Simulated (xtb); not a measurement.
Geometry relaxation of BiClF2 (part 1 of 2)

- system: BiClF2, SMILES [F][Bi]([F])[Cl]
- method: GFN2-xTB (xtb 6.7.1)

The geometry comes from this level: GFN2-xTB.

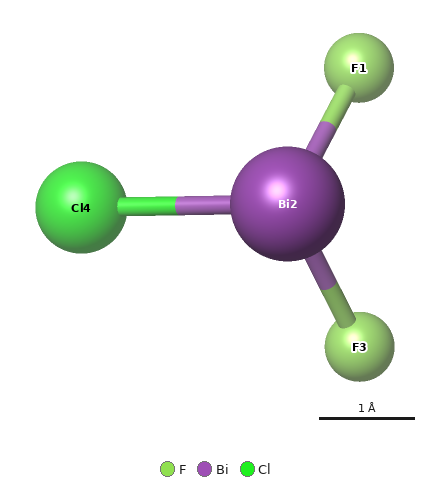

*The input geometry (ball-and-stick view, seen on its broad side; atoms are numbered from 1 in the order of the input). Sticks mark near contacts.*

Bond lengths as drawn: Bi–Cl 2.44 Å and Bi–F 2.04 Å.

**Key numbers**

| quantity | value |
| --- | --- |
| outcome | converged |
| electrons treated | 26 |
| total energy | −16.454354 hartree |
| dispersion energy | −0.002698 hartree |
| basis functions | 22 |
| HOMO | −12.06 eV |
| LUMO | −6.13 eV |
| dipole moment | 6.91 D |
| hardware | 1 thread of Intel Xeon @ 2.50GHz (Skylake/Cascade Lake), 189 GiB of memory available, shared host |
| peak memory | 0.071 GiB |

**The input (struc.xyz)**
```
4
BiClF2
F     -0.38736000    -0.05071000     1.71873000
Bi    -0.29764000    -0.82499000    -0.16757000
F      1.68826000    -0.38400000    -0.33391000
Cl    -1.00326000     1.25970000    -1.21725000
```

**File input.inp**
```
$chrg 0
$spin 0
$end
```

Launched with:
```bash
xtb struc.xyz -o vtight --gfn 2 -I input.inp > struc.out 2> xtb.err
```

**The program's output**
```
* xtb version 6.7.1
   ID    Z sym.   atoms
    1    9 F      1, 3
    2   83 Bi     2
    3   17 Cl     4

           -------------------------------------------------
          |                Calculation Setup                |
           -------------------------------------------------

          program call               : xtb struc.xyz -o vtight --gfn 2 -I input.inp
          coordinate file            : struc.xyz
          omp threads                :                     1

           -------------------------------------------------
          |                 G F N 2 - x T B                 |
           -------------------------------------------------

      * Hamiltonian:
        H0-scaling (s, p, d)           1.850000    2.230000    2.230000
        zeta-weighting                 0.500000
      * Dispersion:
        s8                             2.700000
        a1                             0.520000
        a2                             5.000000
        s9                             5.000000
      * Repulsion:
        kExp                           1.500000    1.000000
        rExp                           1.000000
      * Coulomb:
        alpha                          2.000000
        third order                    shell-resolved
        anisotropic                    true
        a3                             3.000000
        a5                             4.000000
        cn-shift                       1.200000
        cn-exp                         4.000000
        max-rad                        5.000000

          ...................................................
          :                      SETUP                      :
          :.................................................:
          :  # basis functions                  22          :
          :  # atomic orbitals                  21          :
          :  # shells                            9          :
          :  # electrons                        26          :
          :  max. iterations                   250          :
          :  Hamiltonian                  GFN2-xTB          :
          :  restarted?                      false          :
          :  GBSA solvation                  false          :
          :  PC potential                    false          :
          :  electronic temp.          300.0000000     K    :
          :  accuracy                    1.0000000          :
          :  -> integral cutoff          0.2500000E+02      :
          :  -> integral neglect         0.1000000E-07      :
          :  -> SCF convergence          0.1000000E-05 Eh   :
          :  -> wf. convergence          0.1000000E-03 e    :
          :  Broyden damping             0.4000000          :
          :  net charge                          0          :
          :  unpaired electrons                  0          :
          ...................................................

 iter      E             dE          RMSdq      gap      omega  full diag
   1    -16.4520274 -0.164520E+02  0.745E+00    5.67       0.0  T
   2    -16.4558305 -0.380313E-02  0.378E+00    5.93       1.0  T
   3    -16.4567181 -0.887643E-03  0.143E+00    5.93       1.0  T
   4    -16.4569399 -0.221726E-03  0.417E-01    5.94       1.0  T
   5    -16.4569820 -0.421465E-04  0.183E-01    5.92       1.0  T
   6    -16.4569967 -0.146987E-04  0.116E-01    5.94       1.0  T
   7    -16.4570064 -0.971251E-05  0.771E-02    5.95       1.0  T
   8    -16.4570050  0.145896E-05  0.781E-02    5.92       1.0  T
   9    -16.4570133 -0.834939E-05  0.538E-03    5.94       9.3  T
  10    -16.4570133  0.430727E-09  0.401E-03    5.94      12.5  T
  11    -16.4570133 -0.194535E-07  0.130E-03    5.93      38.3  T
  12    -16.4570133 -0.232094E-08  0.607E-04    5.93      82.4  T
  13    -16.4570133 -0.253529E-09  0.457E-04    5.93     109.4  T

   *** convergence criteria satisfied after 13 iterations ***

         #    Occupation            Energy/Eh            Energy/eV
      -------------------------------------------------------------
         1        2.0000           -1.1758243             -31.9958
       ...           ...                  ...                  ...
         7        2.0000           -0.5054708             -13.7546
         8        2.0000           -0.4877661             -13.2728
         9        2.0000           -0.4861745             -13.2295
        10        2.0000           -0.4852899             -13.2054
        11        2.0000           -0.4652127             -12.6591
        12        2.0000           -0.4451015             -12.1118
        13        2.0000           -0.4433440             -12.0640 (HOMO)
        14                         -0.2252592              -6.1296 (LUMO)
        15                         -0.2215728              -6.0293
        16                         -0.1825019              -4.9661
        17                          0.0137443               0.3740
        18                          0.0137560               0.3743
       ...                                ...                  ...
        21                          0.0367544               1.0001
      -------------------------------------------------------------
                  HL-Gap            0.2180849 Eh            5.9344 eV
             Fermi-level           -0.3343016 Eh           -9.0968 eV

 SCC (total)                   0 d,  0 h,  0 min,  0.008 sec
 SCC setup                      ...        0 min,  0.000 sec (  2.082%)
 Dispersion                     ...        0 min,  0.000 sec (  0.563%)
 classical contributions        ...        0 min,  0.000 sec (  0.325%)
 integral evaluation            ...        0 min,  0.001 sec ( 13.389%)
 iterations                     ...        0 min,  0.005 sec ( 58.679%)
 molecular gradient             ...        0 min,  0.002 sec ( 22.159%)
 printout                       ...        0 min,  0.000 sec (  2.397%)

         :::::::::::::::::::::::::::::::::::::::::::::::::::::
         ::                     SUMMARY                     ::
         :::::::::::::::::::::::::::::::::::::::::::::::::::::
         :: total energy             -16.454353702572 Eh    ::
         :: gradient norm              0.000122015391 Eh/a0 ::
         :: HOMO-LUMO gap              5.934391153582 eV    ::
         ::.................................................::
         :: SCC energy               -16.457012975537 Eh    ::
         :: -> isotropic ES            0.123223690829 Eh    ::
         :: -> anisotropic ES          0.002107258885 Eh    ::
         :: -> anisotropic XC         -0.007691008647 Eh    ::
         :: -> dispersion             -0.002698208043 Eh    ::
         :: repulsion energy           0.002659272965 Eh    ::
         :: add. restraining           0.000000000000 Eh    ::
         :: total charge              -0.000000000000 e     ::
         :::::::::::::::::::::::::::::::::::::::::::::::::::::

      -----------------------------------------------------------
     |                   =====================                   |
     |                        A N C O P T                        |
     |                   =====================                   |
     |               Approximate Normal Coordinate               |
     |                Rational Function Optimizer                |
      -----------------------------------------------------------
      -----------------------------------------------------------
     |                   =====================                   |
     |                        A N C O P T                        |
     |                   =====================                   |
     |               Approximate Normal Coordinate               |
     |                Rational Function Optimizer                |
      -----------------------------------------------------------

          ...................................................
          :                      SETUP                      :
          :.................................................:
          :   optimization level         verytight          :
          :   max. optcycles                   200          :
          :   ANC micro-cycles                  20          :
          :   degrees of freedom                 6          :
          :.................................................:
          :   RF solver                   davidson          :
          :   write xtbopt.log                true          :
          :   linear?                        false          :
          :   energy convergence         0.1000000E-06 Eh   :
          :   grad. convergence          0.2000000E-03 Eh/α :
          :   maxmium RF displ.          1.0000000          :
          :   Hlow (freq-cutoff)         0.1000000E-01      :
          :   Hmax (freq-cutoff)         5.0000000          :
          :   S6 in model hess.         20.0000000          :
          ...................................................

generating ANC from exact Hessian ...
Using Lindh-Hessian (1995)
 Shifting diagonal of input Hessian by    8.6389317512619128E-003
 Lowest  eigenvalues of input Hessian
    0.000000    0.000000    0.000000    0.000000    0.000000    0.000000
    0.010000    0.010660    0.014793    0.063125    0.321681    0.330895
 Highest eigenvalues
    0.010000    0.010660    0.014793    0.063125    0.321681    0.330895

........................................................................
.............................. CYCLE    1 ..............................
........................................................................

 iter      E             dE          RMSdq      gap      omega  full diag
   1    -16.4570133 -0.164570E+02  0.129E-05    5.93       0.0  T
   2    -16.4570133 -0.120792E-12  0.133E-05    5.93    3753.9  T
   3    -16.4570133  0.000000E+00  0.112E-05    5.93    4464.6  T
     SCC iter.                  ...        0 min,  0.001 sec
     gradient                   ...        0 min,  0.002 sec
 * total energy  :   -16.4543537 Eh     change       -0.2146763E-09 Eh
   gradient norm :     0.0001221 Eh/α   predicted     0.0000000E+00 (-100.00%)
   displ. norm   :     0.0059895 α      lambda       -0.3511464E-06
   maximum displ.:     0.0037694 α      in ANC's #1, #3, #4, ...

   *** GEOMETRY OPTIMIZATION CONVERGED AFTER 1 ITERATIONS ***

------------------------------------------------------------------------
 total energy gain   :        -0.0000000 Eh       -0.0000 kcal/mol
 total RMSD          :         0.0000000 a0        0.0000 Å
 total power (kW/mol):        -0.0000006 (step)   -0.0001 (real)
```

Run time: the xtb run behind this (4 atoms in its input) took 0.09 s (wall time) on one thread of Intel Xeon at 2.5 GHz (Skylake/Cascade Lake). The machine was shared, so the time is rough.
